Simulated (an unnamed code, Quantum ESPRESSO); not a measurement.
# Charging Ca(111), 5 layers, part 2 of 5

Aim: potential against charge for Ca(111), 5 layers facing a metal electrode, and the capacitance that follows.

Quantum ESPRESSO 7.5; plane-wave DFT, PBE, GBRV ultrasoft pseudopotentials; geometry by the unnamed code with PAW datasets.

So far. Step 2 (Relaxation with the unnamed code):  Held were the atoms numbered 1, 2 and 3; the forces quoted are those on the free ones.

## Step 3: Ground state: charge -0.0404 e

ESM with bc3 puts vacuum below and a metal electrode at the cell's upper end, z = c/2, which holds the counter charge and sets the zero of potential. tot_charge counts missing electrons, so a negative value adds electrons. The energies and forces that the log prints for charged cells are not used here.

Level of this step: plane-wave DFT, PBE, GBRV ultrasoft pseudopotentials (Quantum ESPRESSO 7.5).

The input, q0.in:

```
&control
  prefix = 'q0'
  outdir = './out'
  pseudo_dir = './pseudo'
  calculation = 'scf'
  tprnfor = .true.
/
&system
  ibrav = 0
  nat = 5
  ntyp = 1
  ecutwfc = 40
  ecutrho = 200
  occupations = 'smearing'
  smearing = 'mv'
  degauss = 0.02
  assume_isolated = 'esm'
  esm_bc = 'bc3'
  tot_charge = -0.0404
/
&electrons
  conv_thr = 1e-08
  mixing_beta = 0.4
  electron_maxstep = 120
  mixing_mode = 'local-TF'
/
ATOMIC_SPECIES
  Ca  40.0780  ca_pbe_v1.uspp.F.UPF
CELL_PARAMETERS angstrom
  3.94565583902055 0.00000000000000 0.00000000000000
  1.97282791951028 3.41703819118220 0.00000000000000
  0.00000000000000 0.00000000000000 27.88645800830000
ATOMIC_POSITIONS crystal
  Ca  0.666666666667 0.666666666667 -0.210605955504
  Ca  0.000000000000 0.000000000000 -0.095079828104
  Ca  0.333333333333 0.333333333333 0.020446299396
  Ca  0.666666666667 0.666666666667 0.134705246001
  Ca  0.000000000000 -0.000000000000 0.246465654850
K_POINTS automatic
  6 6 1 0 0 0
```

Launch:

```bash
$ OMP_NUM_THREADS=1 mpirun -n 4 pw.x -nk 2 -in q0.in > q0.out
```

What it wrote:

```text
Program PWSCF v.7.5 starts
[citation notice left out]

     Parallel version (MPI & OpenMP), running on       4 processor cores
     Number of MPI processes:                 4
     Threads/MPI process:                     1

     MPI processes distributed on     1 nodes
[...]
Current dimensions of program PWSCF are:
     Max number of different atomic species (ntypx) = 10
     Max number of k-points (npk) =  40000
     Max angular momentum in pseudopotentials (lmaxx) =  4
     Message from routine setup:
     using ibrav=0 with symmetry is DISCOURAGED, use correct ibrav instead

     K-points division:     npool     =       2
     R & G space division:  proc/nbgrp/npool/nimage =       2
     Subspace diagonalization in iterative solution of the eigenvalue problem:
     a serial algorithm will be used

     Parallelization info
     --------------------
     sticks:   dense  smooth     PW     G-vecs:    dense   smooth      PW
     Min         384     297     93                60590    43129    7043
     Max         385     298     94                60595    43154    7058
     Sum         769     595    187               121185    86283   14101

     Using Slab Decomposition

     bravais-lattice index     =            0
     lattice parameter (alat)  =       7.4562  a.u.
     unit-cell volume          =    2537.2251 (a.u.)^3
     number of atoms/cell      =            5
     number of atomic types    =            1
     number of electrons       =        50.04
     number of Kohn-Sham states=           30
     kinetic-energy cutoff     =      40.0000  Ry
     charge density cutoff     =     200.0000  Ry
     scf convergence threshold =      1.0E-08
     mixing beta               =       0.4000
     number of iterations used =            8  local-TF  mixing
     Exchange-correlation= SLA  PW   PBE  PBE
                           (   1   4   3   4   0   0   0)

     Effective Screening Medium Method
     =================================
     Boundary Conditions: Vacuum-Slab-Metal
     total charge in unit cell        =  -0.0404
     grid points for fit at edges     =        4

     celldm(1)=   7.456209  celldm(2)=   0.000000  celldm(3)=   0.000000
     celldm(4)=   0.000000  celldm(5)=   0.000000  celldm(6)=   0.000000

     crystal axes: (cart. coord. in units of alat)
               a(1) = (   1.000000   0.000000   0.000000 )
               a(2) = (   0.500000   0.866025   0.000000 )
               a(3) = (   0.000000   0.000000   7.067636 )

     reciprocal axes: (cart. coord. in units 2 pi/alat)
               b(1) = (  1.000000 -0.577350  0.000000 )
               b(2) = (  0.000000  1.154701  0.000000 )
               b(3) = (  0.000000  0.000000  0.141490 )

     PseudoPot. # 1 for Ca read from file:
     ./pseudo/ca_pbe_v1.uspp.F.UPF
     Pseudo is Ultrasoft + core correction, Zval = 10.0
     Generated by new atomic code, or converted to UPF format
     Using radial grid of  845 points,  6 beta functions with:
                l(1) =   0
                l(2) =   0
                l(3) =   1
                l(4) =   1
                l(5) =   2
                l(6) =   2
     Q(r) pseudized with  8 coefficients,  rinner =    1.500   1.500   1.500
                                                       1.500   1.500

     atomic species   valence    mass     pseudopotential
     Ca               10.00    40.07800     Ca( 1.00)

      6 Sym. Ops. (no inversion) found

   Cartesian axes

     site n.     atom                  positions (alat units)
         1        Ca     tau(   1) = (   1.0000000   0.5773503  -1.4884862  )
         2        Ca     tau(   2) = (   0.0000000   0.0000000  -0.6719896  )
         3        Ca     tau(   3) = (   0.5000000   0.2886751   0.1445070  )
         4        Ca     tau(   4) = (   1.0000000   0.5773503   0.9520476  )
         5        Ca     tau(   5) = (   0.0000000   0.0000000   1.7419295  )

     number of k points=     7  Marzari-Vanderbilt smearing, width (Ry)=  0.0200
                       cart. coord. in units 2pi/alat
        k(    1) = (   0.0000000   0.0000000   0.0000000), wk =   0.0555556
        k(    2) = (   0.0000000   0.1924501   0.0000000), wk =   0.3333333
        k(    3) = (   0.0000000   0.3849002   0.0000000), wk =   0.3333333
        k(    4) = (   0.0000000  -0.5773503   0.0000000), wk =   0.1666667
        k(    5) = (   0.1666667   0.2886751   0.0000000), wk =   0.3333333
        k(    6) = (   0.1666667  -0.6735753   0.0000000), wk =   0.6666667
        k(    7) = (   0.3333333  -0.5773503   0.0000000), wk =   0.1111111

     Dense  grid:   121185 G-vectors     FFT dimensions: (  36,  36, 240)

     Smooth grid:    86283 G-vectors     FFT dimensions: (  30,  30, 216)

     Initial potential from superposition of free atoms

     starting charge      49.9727, renormalised to      50.0404

     negative rho (up, down):  1.746E-05 0.000E+00
     Starting wfcs are   50 randomized atomic wfcs

     Self-consistent Calculation

     iteration #  1     ecut=    40.00 Ry     beta= 0.40
     Davidson diagonalization with overlap
     ethr =  1.00E-02,  avg # of iterations =  1.0

     negative rho (up, down):  1.340E-03 0.000E+00

     total energy              =    -374.12572579 Ry
     estimated scf accuracy    <      23.91621727 Ry

     iteration #  2     ecut=    40.00 Ry     beta= 0.40
[...]
negative rho (up, down):  7.615E-05 0.000E+00

[...]
total energy              =    -374.31159733 Ry
     estimated scf accuracy    <       2.81402756 Ry

     iteration #  3     ecut=    40.00 Ry     beta= 0.40
[...]
total energy              =    -374.21855821 Ry
     estimated scf accuracy    <       1.44662304 Ry

     iteration #  4     ecut=    40.00 Ry     beta= 0.40
[...]
negative rho (up, down):  1.552E-08 0.000E+00

[...]
total energy              =    -374.39339686 Ry
     estimated scf accuracy    <       0.88913460 Ry

     iteration #  5     ecut=    40.00 Ry     beta= 0.40
[...]
total energy              =    -374.20746459 Ry
     estimated scf accuracy    <       1.27380639 Ry

[...]
iteration #  8     ecut=    40.00 Ry     beta= 0.40
[...]
total energy              =    -374.60017578 Ry
     estimated scf accuracy    <       2.48294456 Ry

     iteration #  9     ecut=    40.00 Ry     beta= 0.40
[...]
total energy              =    -374.55680001 Ry
     estimated scf accuracy    <       1.79660689 Ry

     iteration # 10     ecut=    40.00 Ry     beta= 0.40
[...]
total energy              =    -374.50272377 Ry
     estimated scf accuracy    <       1.04240496 Ry

     iteration # 11     ecut=    40.00 Ry     beta= 0.40
[...]
negative rho (up, down):  1.346E-07 0.000E+00

[...]
total energy              =    -374.50857067 Ry
     estimated scf accuracy    <       0.08594623 Ry

     iteration # 12     ecut=    40.00 Ry     beta= 0.40
[...]
c_bands:  2 eigenvalues not converged
     c_bands:  1 eigenvalues not converged
     c_bands:  1 eigenvalues not converged
[...]
negative rho (up, down):  4.843E-06 0.000E+00

[...]
total energy              =    -374.66452248 Ry
     estimated scf accuracy    <       3.81045244 Ry

[... 30 further iterations ...]
     iteration # 43     ecut=    40.00 Ry     beta= 0.40
[...]
total energy              =    -374.57393904 Ry
     estimated scf accuracy    <       0.00001097 Ry

     iteration # 44     ecut=    40.00 Ry     beta= 0.40
[...]
total energy              =    -374.57386787 Ry
     estimated scf accuracy    <       0.00000487 Ry

     iteration # 45     ecut=    40.00 Ry     beta= 0.40
[...]
negative rho (up, down):  1.904E-08 0.000E+00

[...]
total energy              =    -374.57383930 Ry
     estimated scf accuracy    <       0.00000087 Ry

     iteration # 46     ecut=    40.00 Ry     beta= 0.40
[...]
c_bands:  1 eigenvalues not converged
[...]
negative rho (up, down):  4.680E-08 0.000E+00

[...]
total energy              =    -374.57378165 Ry
     estimated scf accuracy    <       0.00000044 Ry

     iteration # 47     ecut=    40.00 Ry     beta= 0.40
[...]
c_bands:  1 eigenvalues not converged
[...]
negative rho (up, down):  2.101E-06 0.000E+00

[...]
total energy              =    -374.57361659 Ry
     estimated scf accuracy    <       0.00000044 Ry

     iteration # 48     ecut=    40.00 Ry     beta= 0.40
[...]
c_bands:  1 eigenvalues not converged
[...]
negative rho (up, down):  1.342E-06 0.000E+00

[...]
total energy              =    -374.57360302 Ry
     estimated scf accuracy    <       0.00000053 Ry

     iteration # 49     ecut=    40.00 Ry     beta= 0.40
[...]
negative rho (up, down):  1.173E-06 0.000E+00

[...]
total energy              =    -374.57356699 Ry
     estimated scf accuracy    <       0.00000002 Ry

     iteration # 50     ecut=    40.00 Ry     beta= 0.40
[...]
c_bands:  1 eigenvalues not converged
     c_bands:  1 eigenvalues not converged
     c_bands:  3 eigenvalues not converged
     c_bands:  5 eigenvalues not converged
[...]
negative rho (up, down):  1.125E-06 0.000E+00

[...]
total energy              =    -374.57357842 Ry
     estimated scf accuracy    <       0.00000004 Ry

     iteration # 51     ecut=    40.00 Ry     beta= 0.40
[...]
c_bands:  1 eigenvalues not converged
[...]
negative rho (up, down):  1.251E-06 0.000E+00

[...]
total energy              =    -374.57357336 Ry
     estimated scf accuracy    <       0.00000001 Ry

     iteration # 52     ecut=    40.00 Ry     beta= 0.40
[...]
negative rho (up, down):  1.487E-06 0.000E+00

[...]
End of self-consistent calculation

          k = 0.0000 0.0000 0.0000 ( 10853 PWs)   bands (ev):

   -43.2226 -43.1628 -42.8278 -42.8048 -42.7583 -24.2529 -24.1946 -24.1203
   -24.1203 -24.0638 -24.0638 -23.8408 -23.7874 -23.7580 -23.7580 -23.7360
   -23.7360 -23.7293 -23.6900 -23.6900  -4.6120  -4.2851  -3.7055  -2.9539
    -2.1693  -0.8518  -0.4861  -0.0101   0.4621   0.9449

          k = 0.0000 0.1925 0.0000 ( 10909 PWs)   bands (ev):

   -43.2207 -43.1608 -42.8258 -42.8028 -42.7564 -24.2496 -24.1911 -24.1437
   -24.1259 -24.0874 -24.0695 -23.8344 -23.7917 -23.7776 -23.7641 -23.7585
   -23.7416 -23.7290 -23.7120 -23.6955  -4.2083  -3.8892  -3.3206  -2.5803
    -1.8013  -0.7479  -0.3060   0.1103   0.4912   0.8628

          k = 0.0000 0.3849 0.0000 ( 10855 PWs)   bands (ev):

   -43.2168 -43.1570 -42.8217 -42.7990 -42.7526 -24.2430 -24.1899 -24.1841
   -24.1371 -24.1341 -24.0807 -23.8342 -23.8254 -23.8025 -23.7806 -23.7761
   -23.7527 -23.7527 -23.7299 -23.7065  -3.0946  -2.8107  -2.2979  -1.6337
    -0.9393  -0.5184  -0.1499  -0.0021   0.0208   0.1469

          k = 0.0000-0.5774 0.0000 ( 10760 PWs)   bands (ev):

   -43.2149 -43.1550 -42.8197 -42.7971 -42.7507 -24.2397 -24.2128 -24.1807
   -24.1572 -24.1427 -24.0864 -23.8552 -23.8409 -23.8035 -23.7914 -23.7821
   -23.7626 -23.7582 -23.7323 -23.7119  -1.7029  -1.6188  -1.4536  -1.3182
    -1.2129  -0.8046  -0.5449  -0.2820  -0.1552  -0.0331

          k = 0.1667 0.2887 0.0000 ( 10873 PWs)   bands (ev):

   -43.2178 -43.1579 -42.8227 -42.8000 -42.7535 -24.2446 -24.1859 -24.1740
   -24.1387 -24.1181 -24.0824 -23.8275 -23.8134 -23.7978 -23.7756 -23.7747
   -23.7566 -23.7400 -23.7283 -23.7081  -3.4456  -3.1463  -2.6074  -1.9044
    -1.1632  -0.5519  -0.0468   0.1418   0.2975   0.4016

          k = 0.1667-0.6736 0.0000 ( 10802 PWs)   bands (ev):

   -43.2149 -43.1550 -42.8197 -42.7971 -42.7507 -24.2396 -24.2011 -24.1807
   -24.1547 -24.1453 -24.0985 -23.8434 -23.8306 -23.8033 -23.7941 -23.7851
   -23.7701 -23.7575 -23.7316 -23.7229  -2.1169  -1.8802  -1.4489  -0.9344
    -0.6930  -0.5727  -0.3800  -0.1908  -0.0827   0.0113

[...]
the Fermi energy is    -0.7015 ev

!    total energy              =    -374.57355285 Ry
     estimated scf accuracy    <          3.3E-09 Ry
     smearing contrib. (-TS)   =      -0.00551762 Ry
     internal energy E=F+TS    =    -374.56803522 Ry

     The total energy is F=E-TS. E is the sum of the following terms:
     one-electron contribution =  -26818.80757683 Ry
     hartree contribution      =   13400.24314047 Ry
     xc contribution           =     -58.80497563 Ry
     ewald contribution        =   13102.80137676 Ry

     convergence has been achieved in  52 iterations

     negative rho (up, down):  1.487E-06 0.000E+00

     Forces acting on atoms (cartesian axes, Ry/au):

     atom    1 type  1   force =     0.00000000    0.00000000    0.00277288
     atom    2 type  1   force =     0.00000000    0.00000000   -0.00174346
     atom    3 type  1   force =     0.00000000    0.00000000   -0.00127480
     atom    4 type  1   force =     0.00000000    0.00000000   -0.00087192
     atom    5 type  1   force =     0.00000000    0.00000000    0.00132911

     Total force =     0.003858     Total SCF correction =     0.000144

[...]
=------------------------------------------------------------------------------=
   JOB DONE.
=------------------------------------------------------------------------------=
[...]
```

This step gave:

```
Fermi energy                                                   : -0.7015 eV
vacuum line at the lower end of the cell, over the Fermi level : 2.986 eV
slope of the potential above                                   : -0.5399 eV/Å
vacuum line at the upper end of the cell, over the Fermi level : 0.7022 eV
```

The potential energy, planar mean oscillates, so the rows of the table below give means over windows of 3.25 Å about each position, cut where the curve ends. Its maxima inside the range that stand out by 2 % of the span (Å: eV): -4.3: 1.63, -1.1: 1.69, 2.2: 1.61, 5.3: 1.44, 9.6: 2.67. Its minima: -5.9: -11.5, -2.7: -11.4, 0.6: -11.4, 3.7: -11.3, 6.9: -11.5.

Electrostatic potential energy of an electron; zero at the Fermi level. Potential energy, planar mean against z; means over each step:

```csv
z (Å),"potential energy, planar mean (eV)"
-12.31,2.99
-9.06,2.73
-5.81,-3.45
-2.56,-3.22
0.69,-3.21
3.94,-3.24
7.19,-3.37
10.44,2.35
13.69,1.24
```

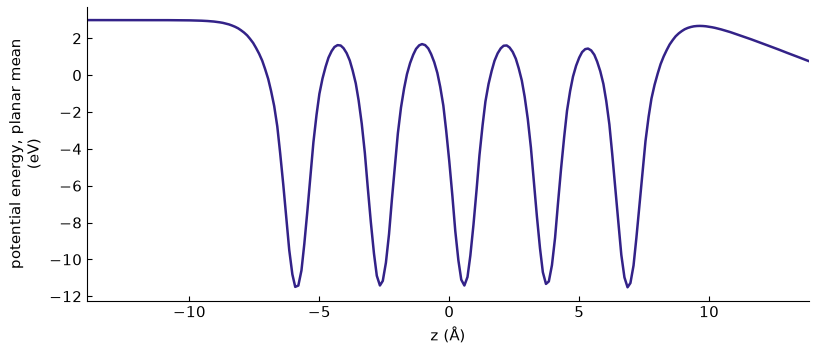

Potential energy, planar mean against z.

The run needed 52 iterations to bring the estimated error under 1e-08 Ry.

Inside the slab this potential holds the local part of the pseudopotentials, which can be repulsive at the nuclei; only its value in the vacuum has a meaning of its own.

Gauss's law asks for a slope of 180.95 q/A = -0.542 eV/Å in the gap; the run gives -0.540.

## Step 4: Ground state: charge -0.0202 e

The charge is stepped; where the run before has converged, its density is the start.

q1.in, as its differences from the input of step 3:

```diff
@@ -1,3 +1,3 @@
 &control
-  prefix = 'q0'
+  prefix = 'q1'
   outdir = './out'
@@ -18,3 +18,3 @@
   esm_bc = 'bc3'
-  tot_charge = -0.0404
+  tot_charge = -0.0202
 /
@@ -25,2 +25,3 @@
   mixing_mode = 'local-TF'
+  startingpot = 'file'
 /
```

Launch:

```bash
$ cp -r out/q0.save out/q1.save
$ OMP_NUM_THREADS=1 mpirun -n 4 pw.x -nk 2 -in q1.in > q1.out
```

What it wrote:

```text
[banner, memory and clock lines left out]
Program PWSCF v.7.5 starts
[...]
Message from routine setup:
[...]
number of electrons       =        50.02
     number of Kohn-Sham states=           30
     kinetic-energy cutoff     =      40.0000  Ry
     charge density cutoff     =     200.0000  Ry
[...]
number of k points=     7  Marzari-Vanderbilt smearing, width (Ry)=  0.0200
[...]
Dense  grid:   121185 G-vectors     FFT dimensions: (  36,  36, 240)
[...]
The initial density is read from file :
[...]
negative rho (up, down):  1.486E-06 0.000E+00
     Starting wfcs are   50 randomized atomic wfcs
[...]
negative rho (up, down):  5.831E-04 0.000E+00
[...]
estimated scf accuracy    <       5.80874461 Ry
[...]
negative rho (up, down):  3.710E-04 0.000E+00
[...]
estimated scf accuracy    <       1.05736928 Ry
[...]
estimated scf accuracy    <       0.43542695 Ry
[...]
estimated scf accuracy    <       0.28279775 Ry
[...]
estimated scf accuracy    <       8.10613402 Ry
[...]
estimated scf accuracy    <       0.34653303 Ry
[...]
estimated scf accuracy    <       0.18902114 Ry
[...]
estimated scf accuracy    <       0.02944949 Ry
[...]
estimated scf accuracy    <       0.38693314 Ry
[...]
estimated scf accuracy    <       1.22571697 Ry
[...]
estimated scf accuracy    <       1.73745798 Ry
[...]
estimated scf accuracy    <       1.00726970 Ry
[...]
negative rho (up, down):  1.688E-06 0.000E+00
[...]
estimated scf accuracy    <       0.00000130 Ry
[...]
negative rho (up, down):  1.137E-06 0.000E+00
[...]
estimated scf accuracy    <       0.00000098 Ry
[...]
negative rho (up, down):  1.173E-06 0.000E+00
[...]
estimated scf accuracy    <       0.00000077 Ry
[...]
negative rho (up, down):  3.777E-06 0.000E+00
[...]
estimated scf accuracy    <       0.00000015 Ry
[...]
negative rho (up, down):  3.623E-06 0.000E+00
[...]
estimated scf accuracy    <       0.00000057 Ry
[...]
negative rho (up, down):  4.574E-06 0.000E+00
[...]
estimated scf accuracy    <       0.00000020 Ry
[...]
negative rho (up, down):  4.855E-06 0.000E+00
[...]
estimated scf accuracy    <       0.00000004 Ry
[...]
negative rho (up, down):  4.980E-06 0.000E+00
[...]
estimated scf accuracy    <       0.00000002 Ry
[...]
negative rho (up, down):  4.634E-06 0.000E+00
[...]
estimated scf accuracy    <       0.00000001 Ry
[...]
negative rho (up, down):  4.589E-06 0.000E+00
[...]
the Fermi energy is    -1.7758 ev
!    total energy              =    -374.57051489 Ry
     estimated scf accuracy    <          6.2E-09 Ry
     smearing contrib. (-TS)   =      -0.00550822 Ry
     internal energy E=F+TS    =    -374.56500667 Ry
[...]
one-electron contribution =  -26814.84961672 Ry
     hartree contribution      =   13396.28472337 Ry
     xc contribution           =     -58.80149008 Ry
     ewald contribution        =   13102.80137676 Ry
     convergence has been achieved in  53 iterations
     negative rho (up, down):  4.589E-06 0.000E+00
[...]
Total force =     0.003642     Total SCF correction =     0.000083
[...]
```

Read from the output:

* Fermi energy: -1.776 eV
* vacuum line at the lower end of the cell, over the Fermi level: 2.985 eV
* slope of the potential above: -0.2704 eV/Å
* vacuum line at the upper end of the cell, over the Fermi level: 1.776 eV

The electrode's potential over the Fermi level goes from 0.702 to 1.776 eV, the far face's from 2.986 to 2.985 eV.

(Continued in part 3 of 5.)

[Logs are printed without paths, hosts, clocks, repeated set-up lines and the standing remarks that a program may print on its own settings, such as how far it seeks lower states.]

[Hosts, paths, dates, database ids (printed as entryN), source tags and the programs' standing remarks are cut or masked in the printed files.]

[Maps of the electrostatic potential energy from the unnamed code leave out the sawtooth potential of an applied field or a dipole correction, so their vacuum need not be flat; planar profiles and work functions include it.]
